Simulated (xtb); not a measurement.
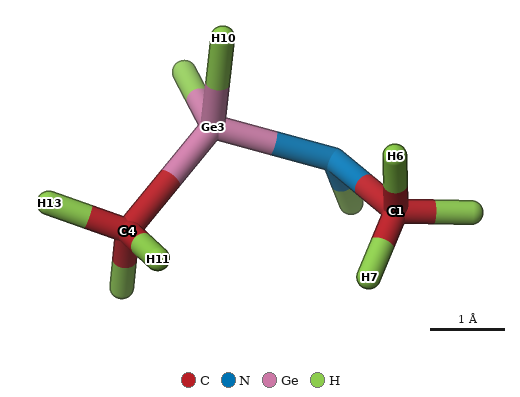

Figure 1. The input geometry (stick view, seen at a tilt; atoms are numbered from 1 in the order of the input). Sticks mark near contacts.

**Geometry relaxation, with input and output: C₂H₉GeN (part 1 of 3)**

System: C₂H₉GeN, SMILES C[NH][GeH2][CH3].
Method: GFN1-xTB (xtb 6.7.1).

Output:
```
* xtb version 6.7.1
   ID    Z sym.   atoms
    1    6 C      1, 4
    2    7 N      2
    3   32 Ge     3
    4    1 H      5-13

           -------------------------------------------------
          |                Calculation Setup                |
           -------------------------------------------------

          program call               : xtb struc.xyz --gfn 1 -o sloppy
          coordinate file            : struc.xyz
          omp threads                :                     1

           -------------------------------------------------
          |                 G F N 1 - x T B                 |
           -------------------------------------------------

      * Hamiltonian:
        H0-scaling (s, p, d)           1.850000    2.250000    2.000000
        zeta-weighting                 0.000000
      * Dispersion:
        s8                             2.400000
        a1                             0.630000
        a2                             5.000000
        s9                             0.000000
      * Repulsion:
        kExp                           1.500000
        rExp                           1.000000
      * Coulomb:
        alpha                          2.000000
        third order                    atomic
        anisotropic                    false
      * Halogen bond correction:
        rad-scale                      1.300000
        damping                        0.440000

          ...................................................
          :                      SETUP                      :
          :.................................................:
          :  # basis functions                  40          :
          :  # atomic orbitals                  39          :
          :  # shells                           27          :
          :  # electrons                        26          :
          :  # halogen bonds                     0          :
          :  max. iterations                   250          :
          :  Hamiltonian                  GFN1-xTB          :
          :  restarted?                      false          :
          :  GBSA solvation                  false          :
          :  PC potential                    false          :
          :  electronic temp.          300.0000000     K    :
          :  accuracy                    1.0000000          :
          :  -> integral cutoff          0.2500000E+02      :
          :  -> integral neglect         0.1000000E-07      :
          :  -> SCF convergence          0.1000000E-05 Eh   :
          :  -> wf. convergence          0.2000000E-04 e    :
          :  Broyden damping             0.4000000          :
          :  net charge                          0          :
          :  unpaired electrons                  0          :
          ...................................................

 iter      E             dE          RMSdq      gap      omega  full diag
   1    -13.9734591 -0.139735E+02  0.654E+00    5.36       0.0  T
   2    -13.9987876 -0.253284E-01  0.393E+00    4.42       1.0  T
   3    -13.8402695  0.158518E+00  0.264E+00    6.38       1.0  T
   4    -14.0349184 -0.194649E+00  0.513E-01    5.57       1.0  T
   5    -14.0391346 -0.421617E-02  0.878E-02    5.22       1.0  T
   6    -14.0392976 -0.163030E-03  0.708E-02    5.34       1.0  T
   7    -14.0394049 -0.107260E-03  0.310E-02    5.32       1.0  T
   8    -14.0394159 -0.109964E-04  0.232E-02    5.31       1.2  T
   9    -14.0394291 -0.132509E-04  0.176E-03    5.30      15.8  T
  10    -14.0394292 -0.733437E-07  0.240E-04    5.30     115.4  T
  11    -14.0394292 -0.140670E-09  0.216E-04    5.30     128.6  T
  12    -14.0394292 -0.122052E-08  0.434E-06    5.30    6392.9  T
  13    -14.0394292 -0.206057E-12  0.307E-06    5.30    9025.9  T

   *** convergence criteria satisfied after 13 iterations ***

         #    Occupation            Energy/Eh            Energy/eV
      -------------------------------------------------------------
         1        2.0000           -0.7374854             -20.0680
       ...           ...                  ...                  ...
         7        2.0000           -0.5314704             -14.4620
         8        2.0000           -0.5187384             -14.1156
         9        2.0000           -0.4937891             -13.4367
        10        2.0000           -0.4621734             -12.5764
        11        2.0000           -0.4564182             -12.4198
        12        2.0000           -0.4488967             -12.2151
        13        2.0000           -0.3920517             -10.6683 (HOMO)
        14                         -0.1973139              -5.3692 (LUMO)
        15                         -0.1937558              -5.2724
        16                         -0.1744404              -4.7468
        17                         -0.1609421              -4.3795
        18                         -0.1483786              -4.0376
       ...                                ...                  ...
        39                          0.5859798              15.9453
      -------------------------------------------------------------
                  HL-Gap            0.1947378 Eh            5.2991 eV
             Fermi-level           -0.2946828 Eh           -8.0187 eV

 SCC (total)                   0 d,  0 h,  0 min,  0.034 sec
 SCC setup                      ...        0 min,  0.000 sec (  0.622%)
 Dispersion                     ...        0 min,  0.000 sec (  0.285%)
 classical contributions        ...        0 min,  0.000 sec (  0.111%)
 integral evaluation            ...        0 min,  0.007 sec ( 21.539%)
 iterations                     ...        0 min,  0.010 sec ( 30.448%)
 molecular gradient             ...        0 min,  0.016 sec ( 45.809%)
 printout                       ...        0 min,  0.000 sec (  1.086%)

         :::::::::::::::::::::::::::::::::::::::::::::::::::::
         ::                     SUMMARY                     ::
         :::::::::::::::::::::::::::::::::::::::::::::::::::::
         :: total energy             -13.890767026792 Eh    ::
         :: gradient norm              0.209497598803 Eh/a0 ::
         :: HOMO-LUMO gap              5.299083923858 eV    ::
         ::.................................................::
         :: SCC energy               -14.039429211792 Eh    ::
         :: -> electrostatic           0.034065780295 Eh    ::
         :: repulsion energy           0.152637888912 Eh    ::
         :: dispersion energy         -0.003975703913 Eh    ::
         :: halogen bond corr.         0.000000000000 Eh    ::
         :: add. restraining           0.000000000000 Eh    ::
         :: total charge              -0.000000000000 e     ::
         :::::::::::::::::::::::::::::::::::::::::::::::::::::

      -----------------------------------------------------------
     |                   =====================                   |
     |                        A N C O P T                        |
     |                   =====================                   |
     |               Approximate Normal Coordinate               |
     |                Rational Function Optimizer                |
      -----------------------------------------------------------
      -----------------------------------------------------------
     |                   =====================                   |
     |                        A N C O P T                        |
     |                   =====================                   |
     |               Approximate Normal Coordinate               |
     |                Rational Function Optimizer                |
      -----------------------------------------------------------

          ...................................................
          :                      SETUP                      :
          :.................................................:
          :   optimization level            sloppy          :
          :   max. optcycles                   200          :
          :   ANC micro-cycles                  20          :
          :   degrees of freedom                33          :
          :.................................................:
          :   RF solver                   davidson          :
          :   write xtbopt.log                true          :
          :   linear?                        false          :
          :   energy convergence         0.1000000E-03 Eh   :
          :   grad. convergence          0.6000000E-02 Eh/α :
          :   maxmium RF displ.          1.0000000          :
          :   Hlow (freq-cutoff)         0.1000000E-01      :
          :   Hmax (freq-cutoff)         5.0000000          :
          :   S6 in model hess.         20.0000000          :
          ...................................................

generating ANC from exact Hessian ...
Using Lindh-Hessian (1995)
 Shifting diagonal of input Hessian by    8.1586956013342260E-003
 Lowest  eigenvalues of input Hessian
    0.000000    0.000000    0.000000    0.000000    0.000000    0.000000
    0.010000    0.011634    0.011997    0.014021    0.016183    0.016537
    0.020238    0.022443    0.028346    0.030983    0.044409    0.053051
 Highest eigenvalues
    0.896131    0.917946    1.204176    1.237263    1.321160    1.542551

........................................................................
.............................. CYCLE    1 ..............................
........................................................................

 iter      E             dE          RMSdq      gap      omega  full diag
   1    -14.0394292 -0.140394E+02  0.515E-07    5.30       0.0  T
   2    -14.0394292  0.124345E-13  0.398E-07    5.30   69675.7  T
   3    -14.0394292  0.710543E-14  0.129E-07    5.30  100000.0  T
     SCC iter.                  ...        0 min,  0.003 sec
     gradient                   ...        0 min,  0.016 sec
 * total energy  :   -13.8907670 Eh     change       -0.2220446E-12 Eh
   gradient norm :     0.2094976 Eh/α   predicted     0.0000000E+00 (-100.00%)
   displ. norm   :     0.3081334 α      lambda       -0.4706135E-01
   maximum displ.:     0.1263647 α      in ANC's #19, #28, #20, ...

........................................................................
.............................. CYCLE    2 ..............................
........................................................................

 iter      E             dE          RMSdq      gap      omega  full diag
   1    -14.0667212 -0.140667E+02  0.206E-01    5.25       0.0  T
   2    -14.0668696 -0.148359E-03  0.105E-01    5.08       1.0  T
   3    -14.0669396 -0.700456E-04  0.695E-02    5.20       1.0  T
   4    -14.0670873 -0.147650E-03  0.115E-02    5.13       2.4  T
   5    -14.0670877 -0.426292E-06  0.475E-03    5.14       5.8  T
   6    -14.0670879 -0.213994E-06  0.101E-03    5.14      27.5  T
   7    -14.0670879 -0.441768E-08  0.183E-04    5.14     151.8  T
   8    -14.0670879 -0.214676E-09  0.377E-05    5.14     735.3  T
     SCC iter.                  ...        0 min,  0.006 sec
     gradient                   ...        0 min,  0.016 sec
 * total energy  :   -13.9222414 Eh     change       -0.3147442E-01 Eh
   gradient norm :     0.0757059 Eh/α   predicted    -0.2576483E-01 ( -18.14%)
   displ. norm   :     0.2008645 α      lambda       -0.9482803E-02
   maximum displ.:     0.0860494 α      in ANC's #7, #8, #4, ...

........................................................................
.............................. CYCLE    3 ..............................
........................................................................

 iter      E             dE          RMSdq      gap      omega  full diag
   1    -14.0808177 -0.140808E+02  0.104E-01    5.10       0.0  T
   2    -14.0808588 -0.410811E-04  0.490E-02    5.01       1.0  T
   3    -14.0808650 -0.625715E-05  0.343E-02    5.07       1.0  T
   4    -14.0808993 -0.342704E-04  0.547E-03    5.04       5.1  T
   5    -14.0808995 -0.229184E-06  0.238E-03    5.04      11.7  T
   6    -14.0808996 -0.423725E-07  0.972E-04    5.04      28.5  T
   7    -14.0808996 -0.920656E-08  0.961E-05    5.04     288.7  T
   8    -14.0808996 -0.488711E-10  0.149E-05    5.04    1867.0  T
     SCC iter.                  ...        0 min,  0.006 sec
     gradient                   ...        0 min,  0.015 sec
 * total energy  :   -13.9267269 Eh     change       -0.4485502E-02 Eh
   gradient norm :     0.0222892 Eh/α   predicted    -0.4932700E-02 (   9.97%)
   displ. norm   :     0.1193943 α      lambda       -0.9473092E-03
   maximum displ.:     0.0624042 α      in ANC's #5, #10, #7, ...

........................................................................
.............................. CYCLE    4 ..............................
........................................................................

 iter      E             dE          RMSdq      gap      omega  full diag
   1    -14.0775317 -0.140775E+02  0.409E-02    5.02       0.0  T
   2    -14.0775358 -0.406679E-05  0.255E-02    5.06       1.1  T
   3    -14.0775459 -0.101815E-04  0.149E-02    5.03       1.9  T
   4    -14.0775498 -0.387627E-05  0.326E-03    5.04       8.5  T
   5    -14.0775498 -0.655513E-08  0.112E-03    5.04      24.8  T
   6    -14.0775498 -0.829439E-08  0.194E-04    5.04     143.2  T
   7    -14.0775498 -0.139815E-09  0.169E-05    5.04    1644.1  T
     SCC iter.                  ...        0 min,  0.005 sec
     gradient                   ...        0 min,  0.015 sec
 * total energy  :   -13.9273070 Eh     change       -0.5800514E-03 Eh
   gradient norm :     0.0133318 Eh/α   predicted    -0.4804062E-03 ( -17.18%)
   displ. norm   :     0.1253654 α      lambda       -0.6576393E-03
   maximum displ.:     0.0514276 α      in ANC's #1, #5, #12, ...

........................................................................
.............................. CYCLE    5 ..............................
........................................................................

 iter      E             dE          RMSdq      gap      omega  full diag
   1    -14.0756725 -0.140757E+02  0.553E-02    5.09       0.0  T
   2    -14.0756776 -0.503225E-05  0.321E-02    5.14       1.0  T
   3    -14.0756986 -0.210222E-04  0.217E-02    5.10       1.3  T
   4    -14.0757056 -0.697117E-05  0.337E-03    5.11       8.2  T
   5    -14.0757057 -0.818108E-07  0.677E-04    5.11      41.0  T
   6    -14.0757057 -0.846960E-09  0.181E-04    5.11     153.3  T
   7    -14.0757057 -0.160130E-09  0.309E-05    5.11     897.0  T
     SCC iter.                  ...        0 min,  0.005 sec
     gradient                   ...        0 min,  0.015 sec
 * total energy  :   -13.9276660 Eh     change       -0.3589664E-03 Eh
   gradient norm :     0.0097683 Eh/α   predicted    -0.3339888E-03 (  -6.96%)
   displ. norm   :     0.0839414 α      lambda       -0.2338231E-03
   maximum displ.:     0.0501030 α      in ANC's #1, #12, #5, ...

........................................................................
.............................. CYCLE    6 ..............................
........................................................................

 iter      E             dE          RMSdq      gap      omega  full diag
   1    -14.0757150 -0.140757E+02  0.215E-02    5.11       0.0  T
   2    -14.0757165 -0.156514E-05  0.128E-02    5.11       2.2  T
   3    -14.0757170 -0.443571E-06  0.946E-03    5.10       2.9  T
   4    -14.0757185 -0.149571E-05  0.189E-03    5.11      14.7  T
   5    -14.0757185 -0.421407E-07  0.566E-04    5.11      49.0  T
   6    -14.0757185 -0.172371E-08  0.107E-04    5.11     258.6  T
   7    -14.0757185 -0.637783E-10  0.270E-05    5.11    1027.4  T
     SCC iter.                  ...        0 min,  0.005 sec
     gradient                   ...        0 min,  0.015 sec
 * total energy  :   -13.9278110 Eh     change       -0.1449897E-03 Eh
   gradient norm :     0.0061357 Eh/α   predicted    -0.1177339E-03 ( -18.80%)
   displ. norm   :     0.0636493 α      lambda       -0.9024640E-04
   maximum displ.:     0.0523505 α      in ANC's #1, #3, #12, ...

........................................................................
.............................. CYCLE    7 ..............................
........................................................................

 iter      E             dE          RMSdq      gap      omega  full diag
   1    -14.0763484 -0.140763E+02  0.878E-03    5.12       0.0  T
   2    -14.0763487 -0.297877E-06  0.681E-03    5.13       4.1  T
   3    -14.0763498 -0.112493E-05  0.296E-03    5.12       9.4  T
   4    -14.0763499 -0.558668E-07  0.857E-04    5.12      32.4  T
   5    -14.0763499 -0.237580E-08  0.198E-04    5.12     140.2  T
   6    -14.0763499 -0.111806E-09  0.327E-05    5.12     848.2  T
     SCC iter.                  ...        0 min,  0.004 sec
     gradient                   ...        0 min,  0.015 sec
 * total energy  :   -13.9278625 Eh     change       -0.5152190E-04 Eh
   gradient norm :     0.0022550 Eh/α   predicted    -0.4530667E-04 ( -12.06%)
   displ. norm   :     0.0366709 α      lambda       -0.1751953E-04
   maximum displ.:     0.0296899 α      in ANC's #1, #3, #12, ...

   *** GEOMETRY OPTIMIZATION CONVERGED AFTER 7 ITERATIONS ***

------------------------------------------------------------------------
 total energy gain   :        -0.0370954 Eh      -23.2777 kcal/mol
 total RMSD          :         0.1682299 a0        0.0890 Å
 total power (kW/mol):       -13.9134409 (step) -481.2903 (real)
------------------------------------------------------------------------
```

Timing: the xtb run behind this (13 atoms in its input) took 0.33 s (wall time) on one thread of Intel Xeon at 2.5 GHz (Skylake/Cascade Lake). The command was `xtb struc.xyz --gfn 1 -o sloppy > out.txt`. The host was shared with other jobs.
